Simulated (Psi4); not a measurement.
## Energy and gradient calculation, with input and output: CH$_{2}$FNSi (charge +1)

- system: CH$_{2}$FNSi, charge +1, multiplicity 2
- method: TPSSh/6-311+G**, UKS (Psi4 1.11)

The geometry is that of the parent species in another charge or spin state. The geometry comes from this level: PBE0-D4/def2-TZVP.

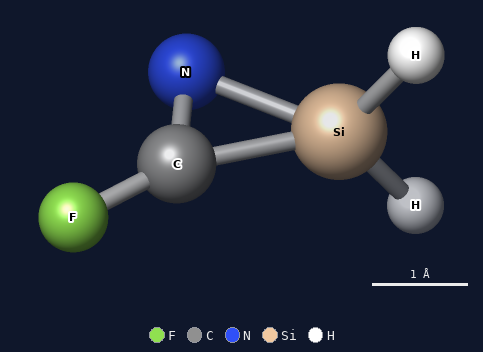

Figure 1. The input geometry (ball-and-stick view, seen at a tilt).

### Input (calc.py)
```python
import psi4

psi4.set_memory('1600 MB')
psi4.set_num_threads(1)
psi4.set_output_file('ch2fnsi.out', False)

geom = psi4.geometry("""
1 2
F      2.68926925    -3.03924653     1.60910180
C      0.96942950    -1.54088268     0.63041264
N     -1.17937807    -2.09929675    -0.23527090
Si    -0.53743811     1.23701472    -0.44200694
H      0.00321253     2.34968546    -2.94324844
H     -1.86572660     2.97197228     1.29370650
units au
symmetry c1
""")

options = {'basis': '6-311+G**', 'reference': 'uks', 'puream': True, 'e_convergence': 1e-09, 'd_convergence': 1e-08, 'scf_type': 'pk', 'dft_radial_points': 99, 'dft_spherical_points': 590, 'maxiter': 200}
psi4.set_options(options)

energy_value, wavefunction = psi4.gradient('tpssh', molecule=geom, return_wfn=True)
print('gradient / Eh bohr^-1')
print(energy_value.np.round(6))
print(f'energy = {wavefunction.energy():.10f} Eh')
for k, v in sorted(psi4.core.scalar_variables().items()):
    print(f'{k:45s} {v:18.10f}')
```

Hardware: 1 thread of Intel Xeon (Sapphire Rapids), 64 GiB of memory available, shared host.

Launched with:
```bash
python calc.py
```

### The program's output
```
Psi4 1.11 release

gradient() will perform analytic gradient computation.

   => Loading Basis Set <=

    Name: 6-311+G**
    Role: ORBITAL
    Keyword: BASIS

         ---------------------------------------------------------
                                   SCF
                              UKS Reference
                        1 Threads,   1525 MiB Core
         ---------------------------------------------------------

  ==> Geometry <==

    Molecular point group: c1
    Full point group: C1

    Geometry (in Bohr), charge = 1, multiplicity = 2:

       Center              X                  Y                   Z               Mass
    ------------   -----------------  -----------------  -----------------  -----------------
         F            2.298610247894    -2.163752305178     1.331581727538    18.998403162730
         C            0.578770497894    -0.665388455178     0.352892567538    12.000000000000
         N           -1.570037072106    -1.223802525178    -0.512790972462    14.003074004430
         SI          -0.928097112106     2.112508944822    -0.719527012462    27.976926534650
         H           -0.387446472106     3.225179684822    -3.220768512462     1.007825032230
         H           -2.256385602106     3.847466504822     1.016186427538     1.007825032230

  Running in c1 symmetry.

  Rotational constants: A =      0.69687  B =      0.14223  C =      0.12345 [cm^-1]
  Rotational constants: A =  20891.73443  B =   4264.07339  C =   3701.07599 [MHz]
  Nuclear repulsion =  147.154559434809642

  Charge       = 1
  Multiplicity = 2
  Electrons    = 37
  Nalpha       = 19
  Nbeta        = 18

  ==> Algorithm <==

  SCF Algorithm Type is PK.
  DIIS enabled.
  MOM disabled.
  Fractional occupation disabled.
  Guess Type is SAD.
  Energy threshold   = 1.00e-09
  Density threshold  = 1.00e-08
  Integral threshold = 1.00e-12

  ==> Primary Basis <==

  Basis Set: 6-311+G**
    Blend: 6-311+G**
    Number of shells: 52
    Number of basis functions: 108
    Number of Cartesian functions: 112
    Spherical Harmonics?: true
    Max angular momentum: 2

  ==> DFT Potential <==

   => LibXC <=

    Version 7.1.2

   => Composite Functional: TPSSH <=

    TPSSh Hyb-GGA Exchange-Correlation Functional

    Deriv               =              1
    GGA                 =           TRUE
    Meta                =           TRUE

    Exchange Hybrid     =           TRUE
    MP2 Hybrid          =          FALSE

   => Exchange Functionals <=

    0.9000   Tao, Perdew, Staroverov & Scuseria

   => Exact (HF) Exchange <=

    0.1000               HF

   => Correlation Functionals <=

    1.0000   Tao, Perdew, Staroverov & Scuseria

   => LibXC Density Thresholds  <==

    XC_HYB_MGGA_XC_TPSSH:  1.00E-15

   => Molecular Quadrature <=

    Radial Scheme          =       TREUTLER
    Pruning Scheme         =           NONE
    Nuclear Scheme         =       TREUTLER

    Blocking Scheme        =         OCTREE
    BS radius alpha        =              1
    Pruning alpha          =              1
    Radial Points          =             99
    Spherical Points       =            590
    Total Points           =         338807
    Total Blocks           =           2488
    Max Points             =            256
    Max Functions          =            103
    Weights Tolerance      =       1.00E-15

  ==> Integral Setup <==

  Using in-core PK algorithm.
   Calculation information:
      Number of atoms:                   6
      Number of AO shells:              52
      Number of primitives:             94
      Number of atomic orbitals:       112
      Number of basis functions:       108

      Integral cutoff                 1.00e-12
      Number of threads:                 1

  Performing in-core PK
  Using 34650882 doubles for integral storage.
  We computed 847562 shell quartets total.
  Whereas there are 950131 unique shell quartets.

  ==> DiskJK: Disk-Based J/K Matrices <==

    J tasked:                  Yes
    K tasked:                  Yes
    wK tasked:                  No
    Memory [MiB]:             1037
    Schwarz Cutoff:          1E-12

  Cached 5.0% of DFT collocation blocks in 0.101 [GiB].

  Minimum eigenvalue in the overlap matrix is 4.8454128321E-04.
  Reciprocal condition number of the overlap matrix is 6.3762161238E-05.
    Using symmetric orthogonalization.

  ==> Pre-Iterations <==

  SCF Guess: Superposition of Atomic Densities via on-the-fly atomic UHF (no occupation information).

   -------------------------
    Irrep   Nso     Nmo
   -------------------------
     A        108     108
   -------------------------
    Total     108     108
   -------------------------

  ==> Iterations <==

                        Total Energy        Delta E     RMS |[F,P]|

   @UKS iter SAD:  -483.12045720007035   -4.83120e+02   0.00000e+00
   @UKS iter   1:  -482.89069185318982    2.29765e-01   5.91282e-03 DIIS/ADIIS
   @UKS iter   2:  -482.28650251918685    6.04189e-01   1.11757e-02 DIIS/ADIIS
   @UKS iter   3:  -483.01784847118586   -7.31346e-01   2.54907e-03 DIIS/ADIIS
   @UKS iter   4:  -483.04842530982211   -3.05768e-02   8.62135e-04 DIIS/ADIIS
   @UKS iter   5:  -483.05168652229924   -3.26121e-03   4.68686e-04 DIIS/ADIIS
   @UKS iter   6:  -483.05245389026032   -7.67368e-04   1.38221e-04 DIIS/ADIIS
   @UKS iter   7:  -483.05255728997770   -1.03400e-04   5.21444e-05 DIIS
   @UKS iter   8:  -483.05258227109789   -2.49811e-05   1.68387e-05 DIIS
   @UKS iter   9:  -483.05258599322747   -3.72213e-06   3.78947e-06 DIIS
   @UKS iter  10:  -483.05258649049608   -4.97269e-07   1.55894e-06 DIIS
   @UKS iter  11:  -483.05258656446443   -7.39684e-08   4.98043e-07 DIIS
   @UKS iter  12:  -483.05258657270679   -8.24235e-09   1.44406e-07 DIIS
   @UKS iter  13:  -483.05258657327840   -5.71617e-10   3.54850e-08 DIIS
   @UKS iter  14:  -483.05258657329369   -1.52909e-11   1.79671e-08 DIIS
   @UKS iter  15:  -483.05258657329563   -1.93268e-12   4.21415e-09 DIIS
  Energy and wave function converged.

  ==> Post-Iterations <==

   Electrons on quadrature grid:
      Nalpha   =   19.0000000284 ; deviation = 2.838e-08
      Nbeta    =   18.0000000156 ; deviation = 1.565e-08
      Ntotal   =   37.0000000440 ; deviation = 4.403e-08

   @Spin Contamination Metric:   5.322602467E-03
   @S^2 Expected:                7.500000000E-01
   @S^2 Observed:                7.553226025E-01
   @S   Expected:                5.000000000E-01
   @S   Observed:                5.000000000E-01

    Orbital Energies [Eh]
    ---------------------

    Alpha Occupied:

       1A    -66.294547     2A    -24.904478     3A    -14.590818
       4A    -10.534175     5A     -5.532645     6A     -3.885637
       7A     -3.879773     8A     -3.875012     9A     -1.497885
      10A     -1.241798    11A     -0.863231    12A     -0.834376
      13A     -0.736273    14A     -0.732293    15A     -0.708741
      16A     -0.638278    17A     -0.631125    18A     -0.572101
      19A     -0.568443

    Alpha Virtual:

      20A     -0.316434    21A     -0.292222    22A     -0.207001
      23A     -0.181492    24A     -0.161732    25A     -0.124412
      26A     -0.112621    27A     -0.108429    28A     -0.092338
      29A     -0.071142    30A     -0.053832    31A     -0.049493
      32A     -0.044687    33A     -0.021904    34A     -0.010973
      35A      0.004999    36A      0.038809    37A      0.074243
      38A      0.078792    39A      0.088025    40A      0.106744
      41A      0.135372    42A      0.143866    43A      0.148473
      44A      0.175881    45A      0.199214    46A      0.204434
      47A      0.216471    48A      0.260746    49A      0.294435
      50A      0.370833    51A      0.380086    52A      0.387602
      53A      0.508002    54A      0.541178    55A      0.571900
      56A      0.572118    57A      0.588944    58A      0.600971
      59A      0.645424    60A      0.741904    61A      0.924111
      62A      0.961360    63A      0.972809    64A      0.976345
      65A      0.988097    66A      1.032028    67A      1.121125
      68A      1.150650    69A      1.170941    70A      1.206430
      71A      1.235946    72A      1.265819    73A      1.319011
      74A      1.459381    75A      1.568286    76A      1.643572
      77A      1.701041    78A      1.748788    79A      1.778149
      80A      1.937912    81A      2.049485    82A      2.098929
      83A      2.318364    84A      2.464178    85A      2.472903
      86A      2.520083    87A      2.531735    88A      2.763382
      89A      2.986804    90A      3.487084    91A      3.493767
      92A      3.562618    93A      3.600903    94A      3.753031
      95A      3.830482    96A      4.111330    97A      4.568810
      98A      5.402575    99A      6.039528   100A      6.066643
     101A      6.462387   102A     11.013367   103A     11.125591
     104A     11.252861   105A     23.589982   106A     35.357192
     107A     66.699784   108A    141.133168

    Beta Occupied:

       1A    -66.293755     2A    -24.901668     3A    -14.576792
       4A    -10.531215     5A     -5.531807     6A     -3.882593
       7A     -3.879610     8A     -3.874503     9A     -1.491627
      10A     -1.219936    11A     -0.849405    12A     -0.805095
      13A     -0.733228    14A     -0.707075    15A     -0.695989
      16A     -0.633308    17A     -0.616772    18A     -0.568190

    Beta Virtual:

      19A     -0.467670    20A     -0.302753    21A     -0.273599
      22A     -0.194238    23A     -0.178255    24A     -0.152362
      25A     -0.121550    26A     -0.109621    27A     -0.107296
      28A     -0.084550    29A     -0.065145    30A     -0.051032
      31A     -0.048159    32A     -0.041240    33A     -0.017134
      34A     -0.008060    35A      0.013610    36A      0.044574
      37A      0.079871    38A      0.081802    39A      0.092913
      40A      0.112903    41A      0.145009    42A      0.146431
      43A      0.153461    44A      0.180767    45A      0.201704
      46A      0.206124    47A      0.218211    48A      0.270567
      49A      0.302863    50A      0.380373    51A      0.383689
      52A      0.400015    53A      0.523068    54A      0.550863
      55A      0.576240    56A      0.588176    57A      0.597919
      58A      0.626972    59A      0.655498    60A      0.751466
      61A      0.928960    62A      0.980258    63A      0.985717
      64A      0.992118    65A      0.995144    66A      1.038269
      67A      1.128496    68A      1.154374    69A      1.174995
      70A      1.216849    71A      1.238374    72A      1.268725
      73A      1.322149    74A      1.460790    75A      1.580970
      76A      1.649955    77A      1.709045    78A      1.780489
      79A      1.786547    80A      1.942936    81A      2.076470
      82A      2.119107    83A      2.355715    84A      2.475911
      85A      2.485174    86A      2.528122    87A      2.546174
      88A      2.781797    89A      2.995072    90A      3.494566
      91A      3.498751    92A      3.581318    93A      3.639012
      94A      3.758658    95A      3.843352    96A      4.142009
      97A      4.579193    98A      5.406079    99A      6.042202
     100A      6.073926   101A      6.469360   102A     11.017737
     103A     11.127115   104A     11.254222   105A     23.593584
     106A     35.375304   107A     66.703255   108A    141.134031

    Final Occupation by Irrep:
              A
    DOCC [    18 ]
    SOCC [     1 ]
    NA   [    19 ]
    NB   [    18 ]

  @UKS Final Energy:  -483.05258657329563

   => Energetics <=

    Nuclear Repulsion Energy =            147.1545594348096415
    One-Electron Energy =                -948.8371061354869198
    Two-Electron Energy =                 358.5466900830534200
    DFT Exchange-Correlation Energy =     -39.9167299556718405
    Empirical Dispersion Energy =           0.0000000000000000
    VV10 Nonlocal Energy =                  0.0000000000000000
    Total Energy =                       -483.0525865732956277

  UHF NO Occupations:
  HONO-2 :   17  A 1.9994653
  HONO-1 :   18  A 1.9983504
  HONO-0 :   19  A 1.0000000
  LUNO+0 :   20  A 0.0016496
  LUNO+1 :   21  A 0.0005347
  LUNO+2 :   22  A 0.0001962
  LUNO+3 :   23  A 0.0001191

Computation Completed

Properties will be evaluated at   0.000000,   0.000000,   0.000000 [a0]

Properties computed using the SCF density matrix

 Multipole Moments:

 ------------------------------------------------------------------------------------
     Multipole            Electronic (a.u.)      Nuclear  (a.u.)        Total (a.u.)
 ------------------------------------------------------------------------------------

 L = 1.  Multiply by 2.5417464519 to convert [e a0] to [Debye]
 Dipole X            :          2.0496533           -2.4673359           -0.4176826
 Dipole Y            :         -3.2589582            4.6150523            1.3560940
 Dipole Z            :          1.3825771           -1.7659061           -0.3833290
 Magnitude           :                                                    1.4698268

 ------------------------------------------------------------------------------------

	total time  =        133 seconds =       2.22 minutes

         ------------------------------------------------------------
                                   SCF GRAD
         ------------------------------------------------------------

  ==> Geometry <==

    Molecular point group: c1
    Full point group: C1

    Geometry (in Bohr), charge = 1, multiplicity = 2:

       Center              X                  Y                   Z               Mass
    ------------   -----------------  -----------------  -----------------  -----------------
         F            2.298610247894    -2.163752305178     1.331581727538    18.998403162730
         C            0.578770497894    -0.665388455178     0.352892567538    12.000000000000
         N           -1.570037072106    -1.223802525178    -0.512790972462    14.003074004430
         SI          -0.928097112106     2.112508944822    -0.719527012462    27.976926534650
         H           -0.387446472106     3.225179684822    -3.220768512462     1.007825032230
         H           -2.256385602106     3.847466504822     1.016186427538     1.007825032230

  Nuclear repulsion =  147.154559434809642

  ==> Basis Set <==

  Basis Set: 6-311+G**
    Blend: 6-311+G**
    Number of shells: 52
    Number of basis functions: 108
    Number of Cartesian functions: 112
    Spherical Harmonics?: true
    Max angular momentum: 2

  ==> DirectJKGrad: Integral-Direct SCF Gradients <==

    Gradient:                    1
    J tasked:                  Yes
    K tasked:                  Yes
    wK tasked:                  No
    Integrals threads:           1
    Schwarz Cutoff:          1E-12

  ==> DFT Potential <==

   => LibXC <=

    Version 7.1.2

   => Composite Functional: TPSSH <=

    TPSSh Hyb-GGA Exchange-Correlation Functional

    Deriv               =              1
    GGA                 =           TRUE
    Meta                =           TRUE

    Exchange Hybrid     =           TRUE
    MP2 Hybrid          =          FALSE

   => Exchange Functionals <=

    0.9000   Tao, Perdew, Staroverov & Scuseria

   => Exact (HF) Exchange <=

    0.1000               HF

   => Correlation Functionals <=

    1.0000   Tao, Perdew, Staroverov & Scuseria

   => LibXC Density Thresholds  <==

    XC_HYB_MGGA_XC_TPSSH:  1.00E-15

   => Molecular Quadrature <=

    Radial Scheme          =       TREUTLER
    Pruning Scheme         =           NONE
    Nuclear Scheme         =       TREUTLER

    Blocking Scheme        =         OCTREE
    BS radius alpha        =              1
    Pruning alpha          =              1
    Radial Points          =             99
    Spherical Points       =            590
    Total Points           =         338807
    Total Blocks           =           2488
    Max Points             =            256
    Max Functions          =            103
    Weights Tolerance      =       1.00E-15

  -Total Gradient:
     Atom            X                  Y                   Z
    ------   -----------------  -----------------  -----------------
       1        0.009536840238    -0.034364046066     0.009257613685
       2       -0.028882691242     0.118885560037    -0.030206412124
       3       -0.015130989631    -0.022379036221    -0.003384655798
       4        0.042913933247    -0.073957299754     0.029773046574
       5       -0.004474577432     0.005992873544    -0.002125252053
       6       -0.003956271920     0.005831351561    -0.003312982552

	total time  =         18 seconds =       0.30 minutes
```

### Standard output
```
gradient / Eh bohr^-1
[[ 0.009537 -0.034364  0.009258]
 [-0.028883  0.118886 -0.030206]
 [-0.015131 -0.022379 -0.003385]
 [ 0.042914 -0.073957  0.029773]
 [-0.004475  0.005993 -0.002125]
 [-0.003956  0.005831 -0.003313]]
energy = -483.0525865733 Eh
CURRENT ENERGY                                   -483.0525865733
CURRENT REFERENCE ENERGY                         -483.0525865733
DD SOLVATION ENERGY                                 0.0000000000
DFT FUNCTIONAL TOTAL ENERGY                      -483.0525865733
DFT TOTAL ENERGY                                 -483.0525865733
DFT VV10 ENERGY                                     0.0000000000
DFT XC ENERGY                                     -39.9167299557
GRID ELECTRONS ALPHA                               19.0000000284
GRID ELECTRONS BETA                                18.0000000156
GRID ELECTRONS TOTAL                               37.0000000440
NUCLEAR REPULSION ENERGY                          147.1545594348
ONE-ELECTRON ENERGY                              -948.8371061355
PCM POLARIZATION ENERGY                             0.0000000000
PE ENERGY                                           0.0000000000
SCF ITERATION ENERGY                             -483.0525865733
SCF ITERATIONS                                     15.0000000000
SCF TOTAL ENERGY                                 -483.0525865733
TWO-ELECTRON ENERGY                               358.5466900831
XC GRID RADIAL POINTS                              99.0000000000
XC GRID SPHERICAL POINTS                          590.0000000000
XC GRID TOTAL POINTS                           338807.0000000000
```

### Summary

```json
{"quantity": "outcome", "value": "converged"}
{"quantity": "total energy", "value": "−483.052587 hartree"}
{"quantity": "basis functions", "value": "108"}
{"quantity": "largest force", "value": "6.480 eV/Å"}
{"quantity": "⟨S²⟩", "value": "0.755"}
{"quantity": "wall time", "value": "2.6 min"}
{"quantity": "peak memory", "value": "0.59 GiB"}
```
